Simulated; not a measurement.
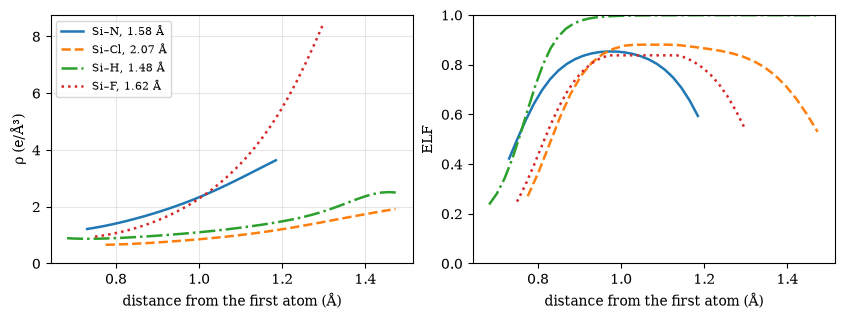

Figure. ClFHNSi₂. Total electron density and electron localisation function along straight lines between neighbouring atoms. The curves leave out the atomic cores.

Geometry: B3LYP-D3(BJ)/def2-SVP.

Level of theory: isolated molecule in a Gaussian basis; Kohn-Sham density functional theory, functional PBE0.

```xyz
6

Cl    3.1577    1.3613    1.4352
F     0.6448    1.6962   -0.1159
N     0.2637    1.1084    2.5095
Si    1.1873    1.9830    1.3839
Si   -0.5769    0.2689    3.5499
H     1.1414    3.4409    1.6045
```

Question: Compare the contacts.

Answer: Si–N (1.58 Å): the density is about 1.4 e/Å³ at the midpoint; the ELF peaks at about 0.85 between the atoms, as expected for a polar covalent bond.
Si–Cl (2.07 Å): ρ is about 0.9 e/Å³ halfway; the ELF peaks at about 0.90 between the atoms, as expected for a shared but strongly polarised pair.
Si–H (1.48 Å): ρ at the midpoint is about 0.87 e/Å³; the ELF climbs to about 1 towards the hydrogen, as it does in any bond to H.
Si–F (1.62 Å): ρ is about 1.1 e/Å³ halfway; the ELF peaks at about 0.85 in the valence shell of F, 0.6 Å from its nucleus, and is about 0.50 at the midpoint.

Cost: the run behind this (6 atoms in its input) took 14 s on one thread of Intel Xeon 6975P-C (Granite Rapids). Command: `dft run input.yaml --threads 1 --pin off --max-ram 2610MiB --events-out events.jsonl --progress --plain --runs-dir runs`. The host was shared, and the program was a development build.
